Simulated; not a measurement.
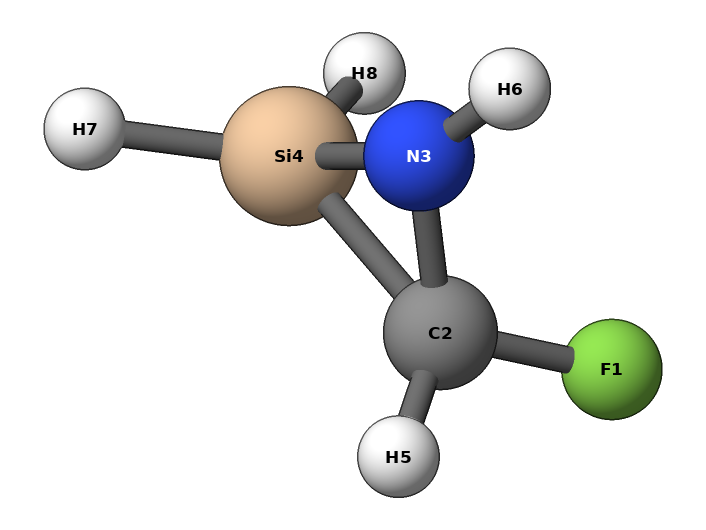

The questions are on Mulliken charges. The computed structure is the end point of a PBE-D4/def2-SVP optimisation. No frequency run is at hand to confirm it as a minimum. Method: RKS PBE-D4/def2-SVP.

Give the Mulliken charges atom by atom.

| atom | value (e) |
| --- | --- |
| F1 | −0.23 |
| C2 | 0.16 |
| N3 | −0.29 |
| Si4 | 0.31 |
| H5 | 0.04 |
| H6 | 0.12 |
| H7 | −0.06 |
| H8 | −0.05 |

Mulliken values depend strongly on the basis set and can even reverse the polarity of a bond.

The run behind this (8 atoms in its input) took 16 s on 2 threads of Arm Neoverse V1. The host was shared, and the program was a development build.
